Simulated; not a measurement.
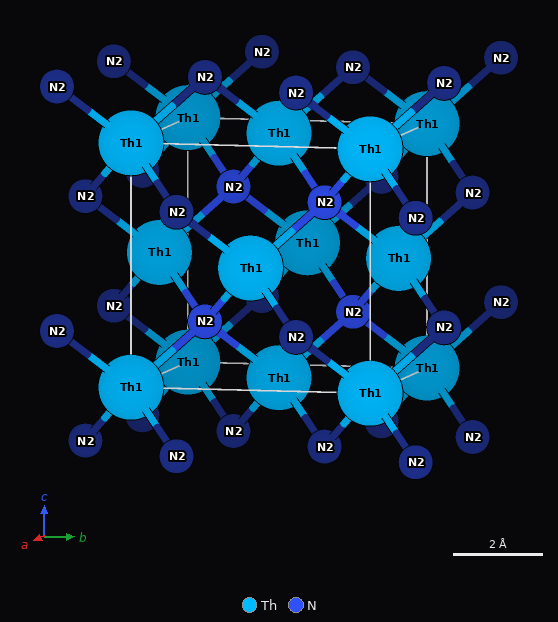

*The structure (ball-and-stick view of the cell 4 times as large as that of the calculation, set on its symmetry axes, seen slightly off an axis; neighbours outside the cell are drawn fainter; atoms are numbered from 1 in the order of the input).*

Run report: ThN, single-point calculation

The run: single-point calculation of ThN (2 atoms in the cell). Method and program: DFT PBE, scalar-relativistic, plane waves, PAW, no spin polarisation.

The structure was built on a prototype by a generator; it need not be a known phase. Figures and captions count atoms from 1; the log counts them from 0 in places.

### Input
```yaml
crystal:
  lattice:
    - [0.0, 2.7793151662, 2.7793151662]
    - [2.7793151662, 0.0, 2.7793151662]
    - [2.7793151662, 2.7793151662, 0.0]
  atoms:
    - { symbol: Th, position: [0.0, 0.0, 0.0] }
    - { symbol: "N", position: [0.25, 0.25, 0.25] }
basis:
  ecutwfc: 420
kpoints:
  mp_grid: { grid: [14, 14, 14] }
hamiltonian:
  xc: pbe
scf:
  occupations: { method: gaussian, width: 0.1 }
output:
  forces: true
  stress: true
  eigenvalues: true
```

Launch command:
```bash
dft run input.yaml --threads 2 --pin off --max-ram 4096MiB --backend cpu --events-out ev --progress --plain --runs-dir out
```

### Output
```
Engine: dft, aarch64-unknown-linux-gnu
Pseudopotentials: kind: paw
Pseudopotential: Th, paw, valence charge 12, recommended cutoff 420 eV (normal), Th.paw
Pseudopotential: N, paw, valence charge 5, recommended cutoff 420 eV (normal), N.paw
Functional definition: PBE
  parameter kappa = 0.804
  parameter beta = 0.06672455060314922
  exchange = pbe_x(kappa = kappa, mu = beta*pi^2/3)
  correlation = pbe_c(beta = beta)
Crystal: 2 atoms, lattice volume = 42.938 Å³
Basis set: ecut = 420 eV, 869 PW (Γ), exchange–correlation on 54×54×54 points (8 copies of the dense FFT grid, shifted against one another)
Bands: 13, of which v1, the nominal top of the filled ones, is band 9 counted from 1 (8 counted from 0)
Symmetry: 24 space group operations
Space group: F-43m (ITA 216), of the structure as read, at distance tolerance 3.5e-5 Å
k-points: 104 of 2744 (time reversal used)
Non-local potential: Th, projectors of the file, l = 0: 3, l = 1: 2, l = 2: 2, l = 3: 3
Non-local potential: N, projectors of the file, l = 0: 2, l = 1: 2, l = 2: 1
PAW form: soft (Blöchl's): semilocal exchange-correlation on the pseudo side does not see the compensation charge
PAW one-centre angular grid: Th, 590 points (default); XC on 64 Gauss nodes
PAW one-centre angular grid: N, 110 points (default); XC on 64 Gauss nodes
Initial density: superposition of atomic densities (neutral atoms: chi_scale 0, normalization atom), corrected by the library's trained network
Initial wavefunctions: pseudopotential atomic-orbital guess
Functional: x = pbe(κ = 0.804, μ = 0.2195149727645171), c = pbe(β = 0.06672455060314922)
SCF iter   1: F=—  HF=-13620.075082 eV  |F-HF|=—  |Δ(HF+E_count)|=         —  Δρ=6.32e-3  dr2=2.08e-2  ethr=1.77e-3  ⟨swp⟩=4.0  Hψ=6118  notcnv=0
preconditioner: auto → Kerker (q_TF=auto, 2.338 Å⁻¹)  [metal: Δε(μ)=0.013 eV  Ē_g=12.018 eV  σ=0.100 eV  W_gap=0.07  n_scr=14 (ndim 8)  ℏωp=21.9 eV  f_vac=0.000  D(μ)=5.78/eV (n_scr^D=88)]
SCF iter   2: F=—  HF=-13620.075402 eV  |F-HF|=—  |Δ(HF+E_count)|=   3.21e-4  Δρ=3.64e-3  dr2=5.91e-3  ethr=1.23e-4  ⟨swp⟩=1.9  Hψ=2417  notcnv=0
SCF iter   3: F=—  HF=-13620.075348 eV  |F-HF|=—  |Δ(HF+E_count)|=   5.42e-5  Δρ=1.84e-3  dr2=2.36e-3  ethr=3.48e-5  ⟨swp⟩=2.0  Hψ=1812  notcnv=0
SCF iter   4: F=—  HF=-13620.074992 eV  |F-HF|=—  |Δ(HF+E_count)|=   3.56e-4  Δρ=4.88e-4  dr2=1.31e-4  ethr=1.39e-5  ⟨swp⟩=2.0  Hψ=1688  notcnv=0
SCF iter   5: F=—  HF=-13620.075007 eV  |F-HF|=—  |Δ(HF+E_count)|=   1.51e-5  Δρ=9.78e-5  dr2=5.13e-6  ethr=7.70e-7  ⟨swp⟩=2.6  Hψ=2165  notcnv=0
SCF iter   6: F=—  HF=-13620.075006 eV  |F-HF|=—  |Δ(HF+E_count)|=   3.78e-7  Δρ=3.63e-5  dr2=8.84e-7  ethr=3.02e-8  ⟨swp⟩=2.5  Hψ=2103  notcnv=0
SCF iter   7: F=-13620.075007 eV  HF=-13620.075007 eV  |F-HF|=2.54e-8  |Δ(HF+E_count)|=   4.74e-7  Δρ=9.68e-6  dr2=6.73e-8  ethr=5.88e-10  ⟨swp⟩=3.2  Hψ=5392  notcnv=0
SCF 1 converged in 7 iterations: F = -13620.075007 eV  dr2 = 6.73e-8
  greatest PAW one-centre occupation: 0.979 electrons in one spin orbital (limit 2), on the Th atom at site 0 (counted from 0), in its partial waves of l = 0
SCF converged after 7 iterations
Free energy (F): -13620.075007 eV
Harris-Foulkes:  -13620.075007 eV  (|F-HF|=2.54e-8)
Internal energy: -13620.046257 eV  (E = F + TS)
E sigma→0 (E₀):  -13620.060632 eV
Entropy (-TS):   -0.028750 eV (-14.375 meV/atom)
Fermi energy:    13.366361 eV
--- Per-component energies (eV) ---
  E_band       = -6.922950
  E_kinetic    = 356.217257
  E_local      = -608.515842  (includes V_loc(G=0)·N_el)
  E_nonlocal   = 206.108566
  E_hartree    = 179.399801
  E_xc         = -448.692093
  E_vxc        = -253.498471  (∫ρ·V_xc dr)
  E_paw        = -12176.304365  (= ΣΔE_a)
  E_vpaw       = -66.029969  (= ΣTr[D̂ρ^β])
  E_aug_tail   = 0.000090  (compensation charges beyond the density's cutoff)
  E_ewald      = -1128.259673
  E_smearing   = -0.028750  (= −TS)
  E_closure    = 0.000000  (closes the sum)
  Σ components = -13620.075007   (vs F -13620.075007, Δ=0.00e0)
--- Forces (eV/Å), atoms counted from 1 ---
  atom   1  Th     0.00000000     0.00000000     0.00000000
  atom   2  N     -0.00000000     0.00000000     0.00000000
  max |Σ_I F_I| component: 3.47e-16 eV/Å
--- Stress (GPa, compression-positive) ---
        0.000030       0.000000      -0.000000
       -0.000000       0.000030       0.000000
       -0.000000       0.000000       0.000030
  P = ⅓ Tr σ = 0.0000 GPa (0.000 kbar)
--- Band table (eV; the first three rows and the last of 104) ---
  k-point 0: bands = ["-26.0691", "-3.6565", "-3.6565", "-3.6565", "-1.0396", "8.8161", "8.8161", "8.8161", "11.3956", "15.1347", "15.1347", "15.1347", "16.4769"]
  k-point 1: bands = ["-26.0647", "-3.8246", "-3.6674", "-3.6674", "-0.8868", "8.7717", "8.8537", "8.8537", "11.6115", "15.0980", "15.0980", "15.1020", "16.3115"]
  k-point 2: bands = ["-26.0525", "-4.2166", "-3.6978", "-3.6978", "-0.5450", "8.7373", "8.9569", "8.9569", "12.1276", "15.0090", "15.0090", "15.0306", "16.1831"]
  k-point 103: bands = ["-25.9499", "-5.6083", "-4.4941", "-4.2240", "1.2072", "9.0968", "9.8968", "10.6337", "13.5341", "14.3586", "15.2759", "15.4351", "15.9850"]
```

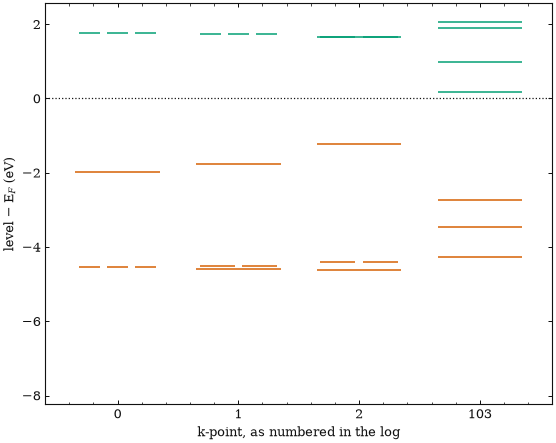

*Kohn–Sham levels near the Fermi level (dotted) at the few k-points that the log prints; levels within 0.02 eV of each other stand side by side.*

The system is metallic on the full mesh.

### Summary

```tsv
quantity	value
outcome	converged
space group (tolerance 0.01 Å)	F-43m (216)
electrons treated	17
free energy	−13620.0750 eV
Fermi energy	13.366 eV
gap on the k-point mesh	none (metallic)
pressure	0.00 GPa
largest force (length of the vector)	under 0.001 eV/Å
hardware	2 threads of Arm Neoverse V1, 24 GiB of memory available, shared host
wall time	3.1 s (CPU time 5.9 s)
peak memory	0.37 GiB
```

Spin–orbit coupling is left out, which matters for Th. The cell holds an odd number of electrons but the run has no spin polarisation, so it comes out as a metal.
